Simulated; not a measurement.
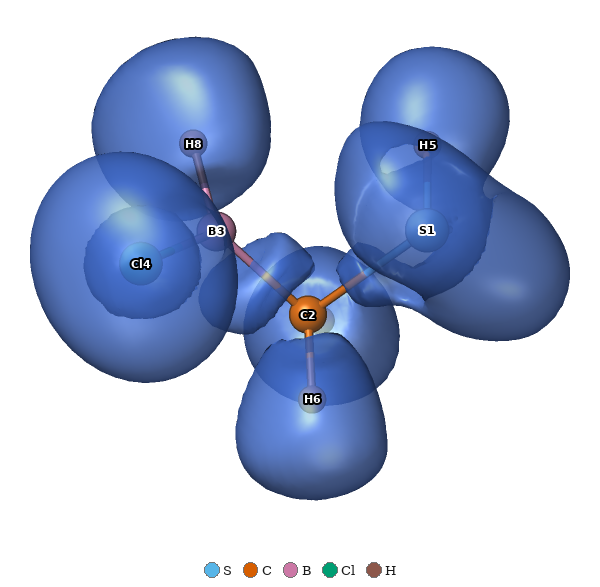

*CH₄BClS. Isosurface of the ELF at 0.75 (blue), seen at a tilt. Core shells and regions of very low density are left out.*

Level of theory: RKS BLYP-D4/def2-SVP.

Input file:

```
crystal:
  periodic: [false, false, false]
  atoms:
    - { symbol: S, position_ang: [0.1757, 0.8489, -1.5359] }
    - { symbol: C, position_ang: [-0.3946, 0.1859, 0.0416] }
    - { symbol: B, position_ang: [-0.77828, 1.39409, 0.94695] }
    - { symbol: Cl, position_ang: [0.03611, 1.7827, 2.53838] }
    - { symbol: H, position_ang: [-1.1215, 1.4982, -1.7741] }
    - { symbol: H, position_ang: [0.40455, -0.39801, 0.51226] }
    - { symbol: H, position_ang: [-1.29731, -0.44155, -0.10401] }
    - { symbol: H, position_ang: [-1.68066, 2.18568, 0.59182] }
basis:
  gaussian: { orbitals: def2-SVP }
hamiltonian:
  xc: blyp
  dispersion: d4
relax:
  f_tol: 0.015
  max_steps: 40
output:
  orbitals: {}
```

Launched as:

```sh
dft run input.yaml --threads 1 --pin off --max-ram 2048MiB --backend cpu --events-out ev --progress --plain --runs-dir out
```

The fields are those of the relaxed geometry.

### Describe the localisation domains.

The ELF exceeds this value in one region between bonded B–C atoms (shared pairs), three regions around hydrogen nuclei, one region on Cl in which the atom's valence shell and bonds are merged and one joined region spread over several atoms (H, S), in which their bonds and any lone pairs are merged. Along the contacts the grid gives the following. C–B (1.56 Å): the ELF peaks at about 1 between the atoms: a covalent bond. B–Cl (1.78 Å): the ELF peaks at about 0.90 between the atoms; a polar covalent bond.

Run time: the BLYP-D4/def2-SVP relaxation behind this (8 atoms in its input) took 25 s on one thread (processor not recorded). The program was a development build.
